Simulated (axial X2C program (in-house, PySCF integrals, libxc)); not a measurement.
# Relativistic diatomic calculation for MtLi⁺

System: MtLi⁺, single determinant with Ω = 3/2.
Method: PBE0, two-component X2C with atomic mean-field Coulomb and Gaunt terms, Mt dyall-cv3z, Li dyall-cv3z (cores contracted) (axial X2C program (in-house, PySCF integrals, libxc)).

### Input file
```
{"zs": [109, 3], "q": 1, "bas": ["dyall-cv3z", "dyall-cv3z"], "levels": ["PBE0", "HF", "r2SCAN0"], "cc": true, "r0": 2.62, "thr": -2.0, "nmax": 90, "npts": 10, "nst": 2, "ntry": 6}
```

The line is the task of a batch: nuclear charges, charge, bases, the levels to run, a first guess of the distance and further settings. This report covers PBE0 with spin-orbit coupling. The log is that of the reference distance 2.664 Å.

Launched within a batch (the task file carries these settings):
```bash
python <driver script> task.json out
```

### Output
```
two-component X2C + atomic mean field  PBE0
basis functions 262  fitting functions 1127  grid points 5084
iter        total energy     max residual
   1     -43869.575574607     2.79e+01
   2     -43870.615031377     2.49e+00
   3     -43870.701532682     1.76e+00
   4     -43870.709514570     2.20e-01
   5     -43870.710038168     2.61e-01
   6     -43870.710668411     4.29e-02
   7     -43870.710673440     2.73e-02
   8     -43870.710687960     1.58e-02
   9     -43870.710689464     1.08e-02
  10     -43870.710690341     8.78e-04
  11     -43870.710690598     1.33e-03
  12     -43870.710690714     8.23e-04
  13     -43870.710690734     3.23e-04
  14     -43870.710690739     2.13e-04
  15     -43870.710690741     9.37e-05
  16     -43870.710690741     2.95e-05
  17     -43870.710690741     2.16e-05
  18     -43870.710690741     3.36e-06
converged
one-electron -59100.16207818  Coulomb 15904.03328941  exact exchange -167.23253252  xc functional -515.85022021  nuclear repulsion 64.95531080  atomic mean-field constant -56.45446004
```

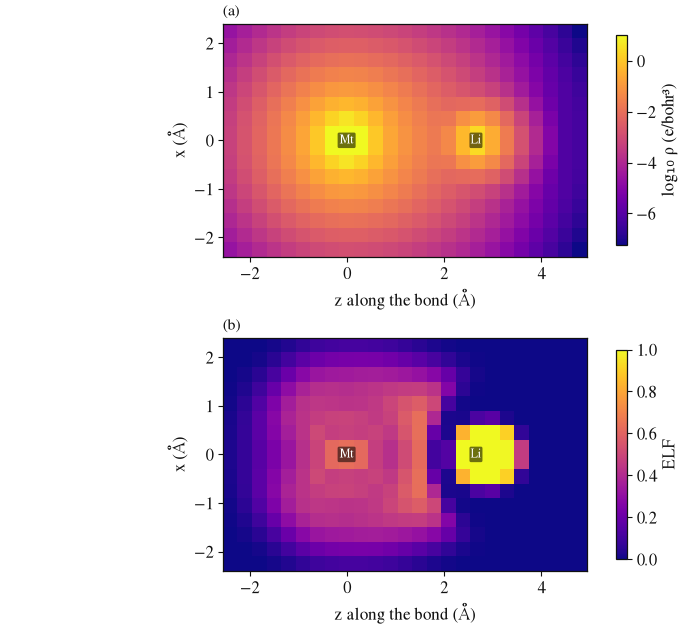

Fig. 1: (a) electron density on a logarithmic scale; (b) electron localisation function, in a plane that holds the axis, at 2.66 Å, on points 0.3 Å apart (one half computed, the other mirrored); the structure near the nuclei is finer than these points.

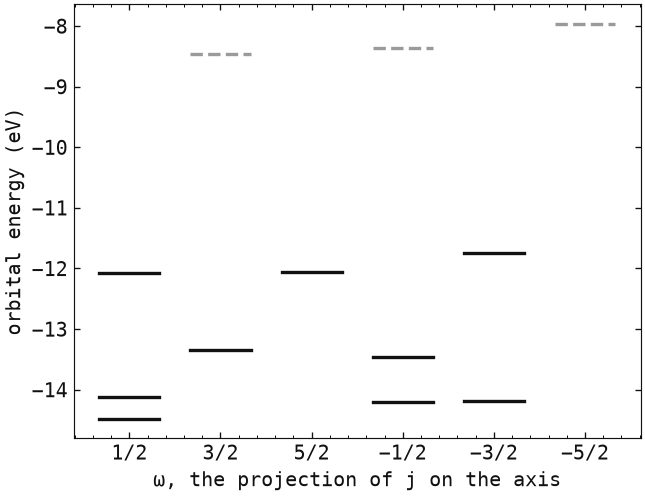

Fig. 2: Orbital energies near the frontier at 2.66 Å, filled (solid) and empty (dashed). The highest filled spinor (−3/2; 97 % Mt d) lies at −11.75 eV, the lowest empty one (3/2; 96 % Mt d, 3 % Li p) at −8.46 eV.

### What the run reported

- outcome: not converged in a step after the SCF shown
- hardware: 1 thread of Arm Neoverse V2, 24 GiB of memory available, shared host
- wall time: 5.6 s
- peak memory: 0.6 GiB

### Diagnosis

The SCF whose log is shown converged, but a later step did not. The run therefore gave no full result.
